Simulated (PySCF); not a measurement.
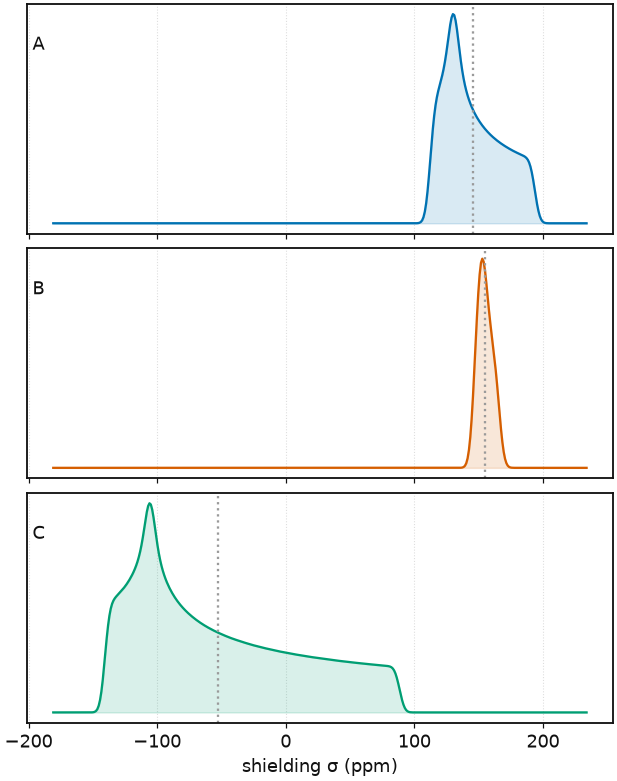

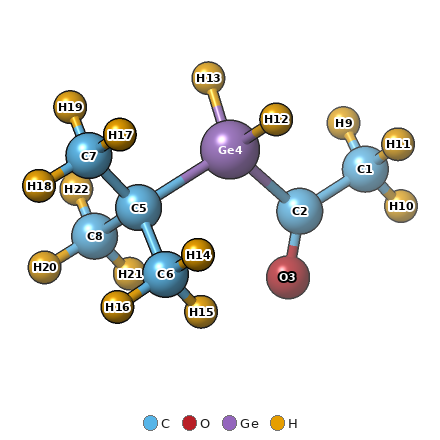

Static powder patterns (¹³C) from GIAO shielding tensors of C₆H₁₄GeO, SMILES C[C](=O)[GeH2][C](C)(C)C, singlet, PBE0/pcSseg-1, PySCF 2.14.0, at a GFN2-xTB geometry (no frequency check); absolute shielding, one fixed geometry of the isolated molecule without any motion, no dipolar terms. The dotted line is the isotropic value; skew is 3(σiso − σ22)/span.

### The panels belong to C1, C2 and C5. Which is which?

panel A: C1, σ11, σ22, σ33 = 112, 130, 194 ppm, isotropic 145, span 82 ppm, skew 0.55; panel B: C5, σ11, σ22, σ33 = 146, 153, 166 ppm, isotropic 155, span 20 ppm, skew 0.35; panel C: C2, σ11, σ22, σ33 = −141, −106, 88 ppm, isotropic −53, span 229 ppm, skew 0.69.

Note: the tight-binding geometry is rougher than a DFT one and adds to the error; relativity, spin-orbit coupling included, is left out, which matters for Ge nuclei and their neighbours; one conformer of a flexible molecule.

Run time: the PBE0/pcSseg-1 NMR shielding run behind this (22 atoms in its input) took 47 s on one thread (processor not recorded).
